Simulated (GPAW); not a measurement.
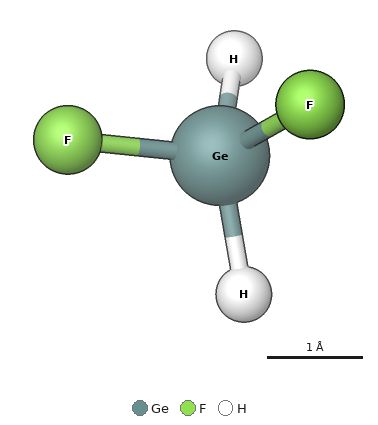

*The input geometry (ball-and-stick view, seen at a tilt). Sticks mark near contacts.*

Bond lengths as drawn: F–Ge 1.72 Å and Ge–H 1.49 Å.

Run report: GeH2F2, property calculation

The run: property calculation of GeH2F2, SMILES [H][Ge]([H])([F])[F]. Method and program: RPBE/dzp, RKS, scalar-relativistic datasets + spin-orbit (GPAW 26.7.0).

The geometry comes from this level: GFN2-xTB.

Input (sp.py)
```python
import numpy as np
from ase import Atoms
from ase.units import Bohr, Debye
from gpaw import GPAW
from gpaw.spinorbit import soc_eigenstates

positions_bohr = np.array(
              [[ -0.249973,   0.000775,  -0.174762],
               [ -0.018444,  -0.035546,   3.068216],
               [  2.873234,   0.021184,  -1.076860],
               [ -1.307539,   2.513033,  -0.878137],
               [ -1.297297,  -2.499465,  -0.938457]])
system = Atoms(['Ge', 'F', 'F', 'H', 'H'], positions=positions_bohr * Bohr)
system.center(vacuum=4.5)

calc = GPAW(mode='lcao',
            basis='dzp',
            h=0.22,
            xc='RPBE',
            maxiter=120,
            symmetry='off',
            txt='mol.txt')
system.calc = calc

energy = system.get_potential_energy()
print(f'Energy = {energy:.5f} eV')
forces = system.get_forces()
print('Forces (eV/Ang)')
for symbol, f in zip(system.symbols, forces):
    print(f'{symbol:2} {f[0]:9.4f} {f[1]:9.4f} {f[2]:9.4f}')
dipole = system.get_dipole_moment() / Debye
print(f'Dipole                  {np.linalg.norm(dipole):.3f} D')
homo, lumo = calc.get_homo_lumo()
print(f'HOMO = {homo:.3f} eV')
print(f'LUMO = {lumo:.3f} eV')
print(f'Gap = {lumo - homo:.3f} eV')

soc = soc_eigenstates(calc)
soc_levels = soc.eigenvalues()[0]
print('Levels with spin-orbit coupling (eV):')
print(soc_levels.round(3))
```

Machine: 1 thread of Intel Xeon (Granite Rapids), 128 GiB of memory available, shared host.

Run as:
```bash
OMP_NUM_THREADS=1 python sp.py
```

Output
```
Energy = -17.15408 eV
Forces (eV/Ang)
Ge   -0.6660   -0.0009   -0.4451
F     0.0084   -0.1912    2.2378
F     2.0761    0.0647   -0.7996
H    -0.7384    1.0511   -0.5164
H    -0.7252   -1.0309   -0.5144
Dipole                  2.849 D
HOMO = -8.087 eV
LUMO = -0.392 eV
Gap = 7.694 eV
Levels with spin-orbit coupling (eV):
[-28.785 -28.785 -28.24  -28.24  -14.593 -14.593 -10.637 -10.637 -10.523
 -10.523 -10.402 -10.402  -8.872  -8.872  -8.787  -8.787  -8.612  -8.612
  -8.086  -8.086  -0.395  -0.395   0.052   0.052   0.2     0.2     3.577
   3.577]
```

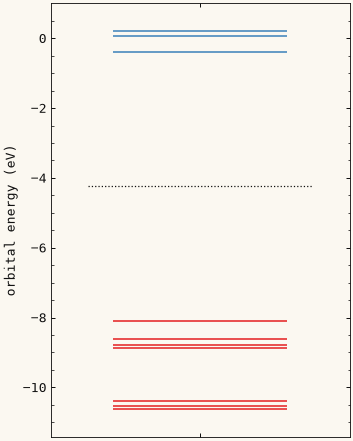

*Orbital energies near the frontier; the dotted line parts filled from empty levels, and levels within 0.02 eV of each other stand side by side.*

Highest filled −8.09 eV, lowest empty −0.39 eV, 7.70 eV apart.

Summary

```json
{"quantity": "outcome", "value": "converged"}
{"quantity": "energy relative to the program's reference atoms", "value": "−17.1541 eV"}
{"quantity": "basis functions", "value": "49"}
{"quantity": "largest force", "value": "2.246 eV/Å"}
{"quantity": "HOMO", "value": "−8.09 eV"}
{"quantity": "LUMO", "value": "−0.39 eV"}
{"quantity": "dipole moment", "value": "2.85 D"}
{"quantity": "wall time", "value": "5.1 s"}
{"quantity": "peak memory", "value": "0.38 GiB"}
```

Remarks

On so coarse a grid the energy depends on the position of the molecule, which gives spurious forces.
